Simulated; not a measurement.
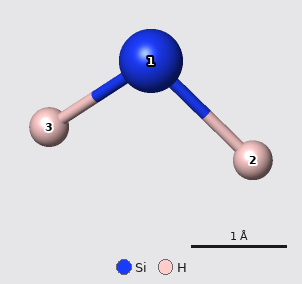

This is the input geometry for a relaxation of SiH₂. The picture is a ball-and-stick view, seen at a tilt.

It is one of the separated products of a reaction.

Computed with RKS PBE0-D4/def2-TZVP.

The input:
```yaml
crystal:
  periodic: [false, false, false]
  atoms:
    - {symbol: Si, position_ang: [1.136890, 1.625390, -0.021977]}
    - {symbol: H, position_ang: [0.946504, 3.021704, -0.569183]}
    - {symbol: H, position_ang: [2.339916, 1.273672, -0.866571]}
basis:
  gaussian: {orbitals: def2-TZVP}
hamiltonian: {xc: pbe0, dispersion: d4}
relax: {f_tol: 0.005, max_steps: 200}
```

Launched with:
```bash
dft run in.yaml --threads 4 --pin off --events-out ev --progress --plain --max-ram 9574MiB
```

**Where does the relaxation end?**

The largest moves after the best rigid fit, 0.043 Å, are those of H2 and H3. By element the largest moves are H 0.043 Å, Si 0.041 Å. Some distances before and after: Si1–H2 1.512 → 1.526 Å. Bond angles that change, for instance: H2–Si1–H3 96.5° → 91.2°. After 3 geometry steps the energy has fallen by 1.97 kJ/mol. Largest force component: 0.44 eV/Å at the start, 0.00072 eV/Å at the end. Cost: 0.9 s on 4 threads of Arm Neoverse V1, on a shared host.

The structure at the end:

```xyz
3

Si    1.1164    1.6044    0.0061
H     0.9801    3.0029   -0.5882
H     2.3269    1.3134   -0.8757
```
